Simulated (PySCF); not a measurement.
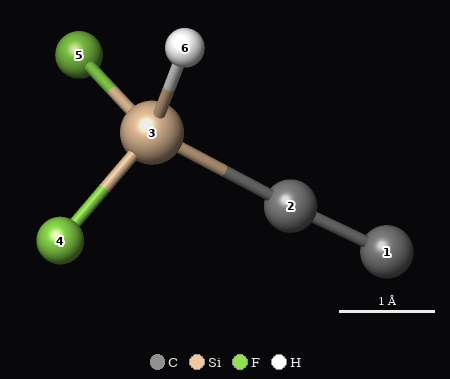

**Figure 1.** The structure (ball-and-stick view, seen at a tilt; atoms are numbered from 1 in the order of the input).

**C2HF2Si (charge +1): single-point calculation**

C2HF2Si, charge +1, computed with M06-2X/def2-SVPD, RKS (PySCF 2.14.0).

The geometry is that of the parent species in another charge or spin state. The geometry comes from this level: PBE0-D4/def2-TZVP.

Input file (input.py):
```python
from pyscf import gto, dft

mol = gto.M(
    atom='''
C      0.858400    -2.085100     1.052200
C      0.445300    -1.082600     0.512900
Si    -0.183000     0.459200    -0.201300
F     -1.479900     0.138200    -1.044000
F      0.904100     1.043400    -1.187100
H     -0.502800     1.463000     0.821300
''',
    charge=1,
    max_memory=1860,
    spin=0,
    verbose=3,
    basis='def2-svpd',
)

mf = dft.RKS(mol)
mf.xc = 'm06-2x'
mf.grids.level = 5
mf.conv_tol = 1e-10
mf.kernel()
if not mf.converged:
    mf = mf.newton().run(mf.mo_coeff, mf.mo_occ)

e_tot = mf.e_tot
print('E(%s) = %.9f' % ('M06-2X', e_tot))
```

Hardware: 1 thread of Arm Neoverse V1, 24 GiB of memory available, shared host.

Run as:
```bash
OMP_NUM_THREADS=1 python input.py
```

Output:
```
[file] SyntaxWarning: invalid escape sequence '\W'
  S = {(paw_set(r)[0], bool(re.search(r"spin_orbit\W+true|paw_fr", str((r.get("files") or {}).get("input") or "")) or re.search("(?i)spin.orbit\W+(value\W+)?(true|yes)|value\W+spin-orbit", json.dumps(r.get("inputs"), default=str)))) for r in records}
converged SCF energy = -565.017590761197
E(M06-2X) = -565.017590761
```

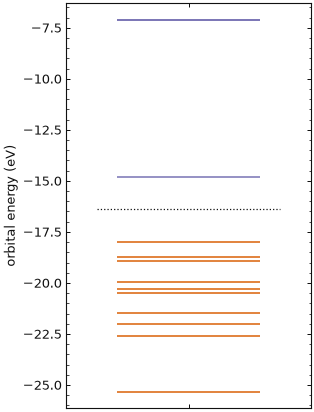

**Figure 2.** Orbital energies near the frontier; the dotted line parts filled from empty levels, and levels within 0.02 eV of each other stand side by side. Highest filled −17.97 eV, lowest empty −14.80 eV, 3.17 eV apart.

Results in brief:

- outcome: converged
- total energy: −565.017591 hartree
- basis functions: 118
- HOMO: −17.97 eV
- LUMO: −14.80 eV
- wall time: 2 min
- peak memory: 0.67 GiB

Further notes kept with the run: dipole of an ion depends on the origin.
